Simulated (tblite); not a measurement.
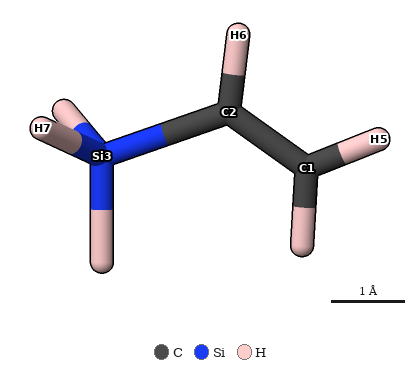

Fig. 1: The structure as given in the input (stick view, seen on its broad side; atoms are numbered from 1 in the order of the input). Bond lengths as drawn: C–C 1.32 Å, C–H 1.08 Å, C–Si 1.88 Å and H–Si 1.46 to 1.47 Å.

# C2H6Si: molecular dynamics

The run: molecular dynamics of C2H6Si (vinylsilane), SMILES C=C[SiH3]. Method and program: GFN2-xTB Langevin dynamics, gas phase (tblite 0.8.0).

## The input
```
{"job": {"kind": "md", "xc": "GFN2-xTB", "basis": "xTB", "temperature": 400, "steps": 2000, "every": 50}, "charge": 0, "multiplicity": 1}
C      1.518358    -0.137440    -0.281767
C      0.504713     0.095466     0.536673
Si    -1.311945     0.055147     0.050762
H      1.362475    -0.375432    -1.321930
H      2.549085    -0.103528     0.039178
H      0.729410     0.329597     1.571656
H     -1.997301    -0.955281     0.862741
H     -1.438831    -0.273648    -1.369298
H     -1.902403     1.371114     0.314044
```

The first line tells a small driver script what to run in tblite; the rest is the geometry in Å.

Machine: 1 CPU thread, shared host.

Launched with:
```bash
OMP_NUM_THREADS=1 python <driver script> task.json out
```

## Output
```
t/fs     T/K      E/eV
    0.0   372.1   -245.45770
   25.0   331.2   -245.28592
   50.0   297.5   -245.12543
   75.0   211.7   -245.04135
  100.0   448.1   -245.05306
  125.0   740.1   -245.03256
  150.0   376.3   -244.89773
  175.0   804.1   -245.03084
  200.0   656.4   -244.82431
  225.0   529.9   -244.70111
  250.0   555.7   -244.49282
  275.0   739.9   -244.71063
  300.0   511.0   -244.53084
  325.0   599.0   -244.59554
  350.0   649.7   -244.80263
  375.0   509.2   -244.85275
  400.0   484.4   -245.01510
  425.0   736.7   -245.09977
  450.0   386.7   -244.77037
  475.0   440.8   -244.95539
  500.0   479.8   -244.89746
  525.0   413.7   -244.79891
  550.0   571.2   -245.13371
  575.0   312.8   -244.87137
  600.0   425.9   -245.09559
  625.0   427.3   -245.01333
  650.0   490.8   -244.91469
  675.0   495.3   -244.86371
  700.0   453.2   -244.85030
  725.0   424.6   -245.11811
  750.0   313.4   -245.04599
  775.0   849.7   -245.04876
  800.0   531.1   -244.62832
  825.0   748.2   -244.78918
  850.0   739.8   -244.71489
  875.0   703.9   -244.65688
  900.0   636.7   -244.77264
  925.0   608.4   -244.89574
  950.0   576.0   -244.82195
  975.0   607.5   -244.76022
 1000.0   586.2   -244.87967
```

## Trajectory as extended XYZ (Å, eV, eV/Å), 11 of the 41 frames kept, from step=0 to step=40
```
9
Properties=species:S:1:pos:R:3:forces:R:3 step=0 time_fs=0.0 energy=-245.45770 temperature=372.1
C     1.5184   -0.1374   -0.2818   -0.0006   0.0001   0.0011
C     0.5047    0.0955    0.5367   -0.0015   0.0018   0.0019
Si   -1.3119    0.0551    0.0508   -0.0059  -0.0004  -0.0001
H     1.3625   -0.3754   -1.3219   -0.0012  -0.0012  -0.0051
H     2.5491   -0.1035    0.0392    0.0088  -0.0004   0.0007
H     0.7294    0.3296    1.5717   -0.0009  -0.0003   0.0005
H    -1.9973   -0.9553    0.8627    0.0000   0.0052  -0.0017
H    -1.4388   -0.2736   -1.3693    0.0022  -0.0013   0.0001
H    -1.9024    1.3711    0.3140   -0.0009  -0.0036   0.0026
9
Properties=species:S:1:pos:R:3:forces:R:3 step=4 time_fs=100.0 energy=-245.05306 temperature=448.1
C     1.5104    0.1011    0.1086   -0.6883   0.3557  -0.4232
C     0.3897   -0.4538    0.4951   -1.4955   0.1168  -0.5195
Si   -1.2487    0.1858   -0.0926   -1.3295  -1.5885  -0.9742
H     1.5164    0.9125   -0.6104    0.2588  -0.0786   0.4462
H     2.3589   -0.2942    0.5354    2.2134  -0.3548   0.2464
H     0.2879   -1.3517    1.0699    0.6158  -0.1337   0.5310
H    -2.2185   -0.1493    0.9933    0.2129   0.2612  -0.4370
H    -1.6031   -0.5696   -1.4246    0.1556   0.3456   1.1092
H    -1.2613    1.5129   -0.5866    0.0570   1.0763   0.0211
9
Properties=species:S:1:pos:R:3:forces:R:3 step=8 time_fs=200.0 energy=-244.82431 temperature=656.4
C     1.4604    0.4034    0.2791   -0.6422   0.3449   0.5207
C     0.4871   -0.4659    0.2731   -1.0102  -1.9169   0.2774
Si   -1.2903    0.0387   -0.1054    0.8644   0.4739  -0.8441
H     1.2683    1.4360    0.3228   -0.5190   1.1356  -0.6849
H     2.4492    0.2432    0.4925    2.2040  -0.9833   0.4081
H     0.6373   -1.5563    0.5245    0.2672   1.1639  -0.6291
H    -1.9764   -0.0752    1.1531   -0.6102  -0.1774   0.2780
H    -1.7649   -0.9357   -1.2439    0.2156   1.0905   0.9700
H    -0.9742    1.5642   -0.2623   -0.7696  -1.1312  -0.2961
9
Properties=species:S:1:pos:R:3:forces:R:3 step=12 time_fs=300.0 energy=-244.53084 temperature=511.0
C     1.3549    0.7539    0.2299   -1.1761   2.5589  -0.8435
C     0.5700   -0.2684    0.0175    0.6904  -0.4581   1.1104
Si   -1.2694   -0.2047    0.0319   -0.5333   0.5291  -0.2862
H     1.2754    1.8192    0.0915   -1.3449   0.2418  -0.2878
H     2.3126    0.6373    0.4893    3.6803  -1.0040   0.9323
H     1.1938   -1.0962    0.3542   -1.0483  -0.9814  -0.4880
H    -1.7227   -0.7710    1.2699   -0.1696  -0.3468   0.4280
H    -1.7323   -0.7134   -1.1989   -0.3331  -1.2506  -1.0773
H    -1.9906    1.0399   -0.1943    0.2347   0.7111   0.5121
9
Properties=species:S:1:pos:R:3:forces:R:3 step=16 time_fs=400.0 energy=-245.01510 temperature=484.4
C     1.2748    0.9249    0.5012    3.1916  -0.5729  -0.7455
C     0.6217   -0.1344    0.0429   -0.1746   0.6569   0.0495
Si   -1.2555   -0.3067   -0.0874   -0.5818  -0.9837  -0.1810
H     0.8865    1.8617    0.8382   -0.3072  -0.0346   0.1505
H     2.4943    0.9143    0.4363   -2.7854   0.1273   0.3365
H     1.2056   -0.9679   -0.3467   -0.1749   0.1229   0.1843
H    -1.6222   -1.4556    0.8045    0.1305   0.3427  -0.1958
H    -1.4801   -0.8901   -1.4964    0.0299   0.6701   0.8365
H    -2.1861    0.7901    0.3598    0.6720  -0.3287  -0.4349
9
Properties=species:S:1:pos:R:3:forces:R:3 step=20 time_fs=500.0 energy=-244.89746 temperature=479.8
C     1.1751    1.0158    0.3974    3.1257   0.9440   0.4433
C     0.6143   -0.1572    0.4400   -2.7873  -0.3146  -0.6333
Si   -1.2190   -0.3646   -0.2130    2.3903   1.9335  -0.1002
H     0.8081    1.9599   -0.0421    0.1237  -0.9183   0.5696
H     2.2768    0.9924    0.7793   -1.7022   0.7993  -0.7242
H     1.1391   -0.9957    0.8122    0.3856  -0.5721   0.3845
H    -1.9535   -1.3315    0.4380   -0.9829  -1.8337   0.7561
H    -0.8238   -0.4599   -1.6062   -0.5457  -0.1627  -0.3873
H    -1.9017    0.8675    0.2013   -0.0073   0.1245  -0.3086
9
Properties=species:S:1:pos:R:3:forces:R:3 step=24 time_fs=600.0 energy=-245.09559 temperature=425.9
C     1.3784    0.7379    0.3961   -0.1312   0.7584   1.2363
C     0.4782   -0.2561    0.5016    1.7789  -0.0709   0.6565
Si   -1.2458   -0.1931   -0.2369    0.0465  -0.4276  -0.4224
H     1.0999    1.7896    0.0407    0.5695  -1.7917   0.2281
H     2.3637    0.6558    0.9646   -1.2455   0.2676  -1.1311
H     0.8954   -1.1583    1.0719   -0.9315   0.9935  -0.9997
H    -2.1059   -0.9903    0.6938    0.1554   0.4613  -0.4156
H    -1.2081   -0.8045   -1.6086   -0.0768   0.0205   0.5344
H    -1.5444    1.2230   -0.5293   -0.1655  -0.2111   0.3135
9
Properties=species:S:1:pos:R:3:forces:R:3 step=28 time_fs=700.0 energy=-244.85030 temperature=453.2
C     1.3807    0.7787    0.5210    0.5079  -0.4600   1.4808
C     0.5924   -0.2351    0.1687    0.4089  -1.2608   1.5502
Si   -1.2935   -0.2057   -0.1829    0.9179   0.5503   1.8031
H     1.0168    1.7873    0.7278    0.4346  -0.2526  -0.7942
H     2.3800    0.4858    0.9668   -1.0348   0.9182  -0.6993
H     1.0908   -1.2228    0.5335   -1.0944   1.1154  -1.4978
H    -1.8178   -1.2888    0.7312    0.0528   0.6604  -0.3575
H    -1.5097   -0.5859   -1.5130   -0.3241  -0.3448  -1.4124
H    -1.7639    1.2213    0.0660    0.1311  -0.9260  -0.0728
9
Properties=species:S:1:pos:R:3:forces:R:3 step=32 time_fs=800.0 energy=-244.62832 temperature=531.1
C     1.2461    0.8082    0.7007   -1.7905  -0.0358   0.8415
C     0.6687   -0.2165    0.0801   -2.5616   0.0572   0.7511
Si   -1.2571   -0.2338   -0.2247    2.5990   1.8161  -2.0035
H     0.7383    1.6718    1.2267    0.5207  -0.8508  -1.5831
H     2.2063    0.6213    1.0141    2.2356   0.1964   0.7109
H     1.0668   -1.2189    0.1129    0.8677   0.3143  -0.7105
H    -1.7828   -1.4721    0.0468   -0.8876  -2.2269   0.1320
H    -1.4226    0.3729   -1.6058   -0.1508  -0.5006   0.7293
H    -1.7037    0.6175    0.7822   -0.8327   1.2301   1.1323
9
Properties=species:S:1:pos:R:3:forces:R:3 step=36 time_fs=900.0 energy=-244.77264 temperature=636.7
C     0.8413    0.9854    1.1828    0.3639   0.5090   1.8581
C     0.6643    0.1130    0.2142   -0.8504  -1.5912  -0.4714
Si   -1.0680   -0.4433   -0.4635    0.1801  -1.2824   1.1484
H     0.0308    1.2280    1.9645    1.2836   0.2547  -1.7194
H     1.8920    1.3542    1.3671   -1.3223  -0.3665   0.3008
H     1.5556   -0.4257   -0.1655   -0.5754   0.8589  -0.4109
H    -1.3069   -2.0214   -0.6167    0.3421   1.4325   0.5448
H    -1.2388   -0.0799   -1.8100    0.1523   0.5327  -1.4283
H    -2.2015    0.2712    0.1847    0.4260  -0.3478   0.1780
9
Properties=species:S:1:pos:R:3:forces:R:3 step=40 time_fs=1000.0 energy=-244.87967 temperature=586.2
C     0.5902    0.7599    1.4304   -2.7293  -0.4810  -0.2354
C     0.6431    0.3425    0.1559   -2.0607  -0.5109   2.2646
Si   -0.9482   -0.4573   -0.5559    2.0065   2.0629  -1.5190
H    -0.4257    0.5907    1.9988    2.0616   0.6948  -0.8536
H     1.3027    1.3891    1.9001    0.5517  -0.0778   0.4493
H     1.5839    0.3090   -0.2617    1.5066   0.3047  -1.3674
H    -0.5372   -1.5975   -1.2502    0.3001  -1.5109  -0.6497
H    -1.3942    0.4812   -1.6240   -0.0727  -0.1501   0.3045
H    -1.8668   -0.5878    0.4551   -1.5636  -0.3316   1.6068
```

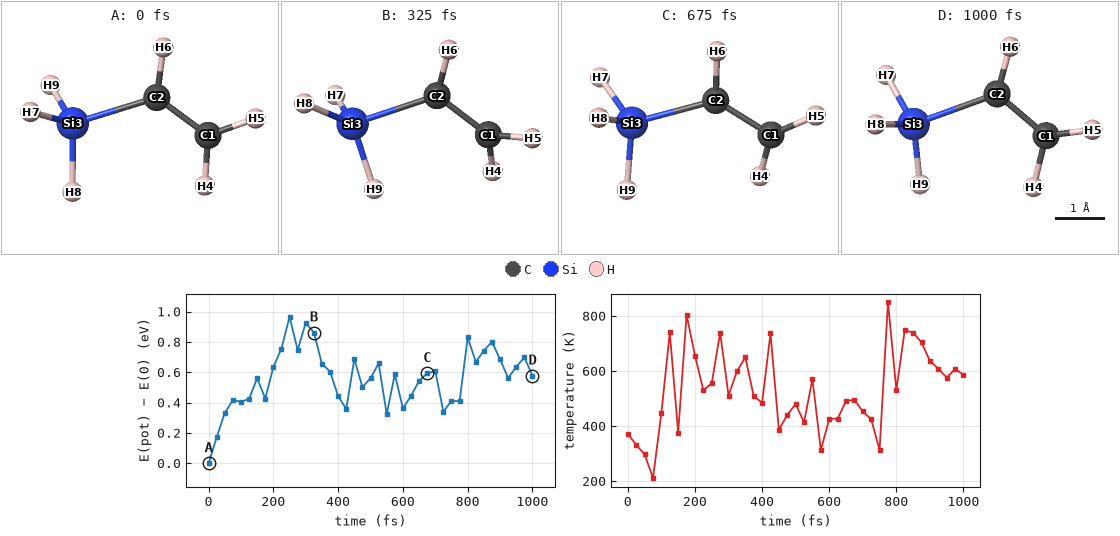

Fig. 2: Frames of the molecular dynamics (ball-and-stick, seen at a tilt) above the curves, on which the letters mark them. The trajectory kept here has 41 frames over 1000 fs. The temperature starts at 372 K, ranges from 212 to 850 K and averages 543 K over the second half. The potential energy ends 0.578 eV above its first value. After an unweighted best fit of the last frame on the first, the root-mean-square displacement is 1.01 Å.

## Results in brief

- outcome: finished
- mean temperature over the second half: 543 K
- trajectory: 41 frames kept, 1000 fs
- wall time: 17 s
- peak memory: 0.18 GiB
